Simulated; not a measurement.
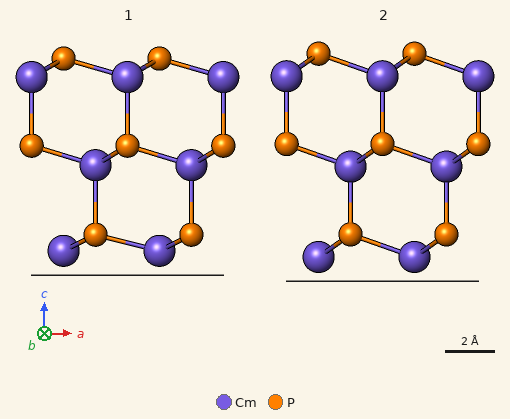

Two geometries of a slab of composition CmP (cut from the F-43m phase), drawn at one scale. One is the start of a relaxation, the other its converged end. Style: ball-and-stick. Shown: the 2 × 2 repeat of the cell, outlined in the plane, without the vacuum, along the b axis.

Level of theory: DFT PBE+U, scalar-relativistic, plane waves, PAW. Settings: plane-wave cutoff 420 eV; k-point mesh 6 × 6 × 1; occupations gaussian; smearing width 0.05 eV; U Cm 4.0 eV; collinear spin; dipole correction; atoms relaxed in a fixed cell; force threshold 0.02 eV/Å; at most 60 steps.

Which one is relaxed?

Structure 1 is the relaxed one. The slab is the (1 1 1) face of CmP. A Cm atom moves most relative to the structure's centre: 0.25 Å along the normal (+c). By element the largest moves are Cm 0.25 Å, P 0.20 Å. The lattice vectors keep their values. Among the contacts that change: Cm–P 2.782 → 2.706 Å, Cm–P 2.782 → 2.854 Å, Cm–P 2.782 → 2.731 Å, Cm–P 2.782 → 2.817 Å. Among the angles between lasting bonds that change: Cm–P–Cm 109.5° → 104.2°, P–Cm–P 109.5° → 114.2°, Cm–P–Cm 109.5° → 114.2°. Over 3 accepted moves (4 points after the start) the energy falls by 0.116 eV per cell of the calculation. The largest force component goes from 0.74 to 0.0042 eV/Å. 1 step only repeated the SCF at the same geometry. The run may lie on a higher electronic state than the lowest, so the end point isn't shown to be the ground-state structure. The run took 25 s on 4 threads of Intel(R) Xeon(R) 6975P-C (Granite Rapids), with other jobs on the host, peak memory 1.1 GiB.
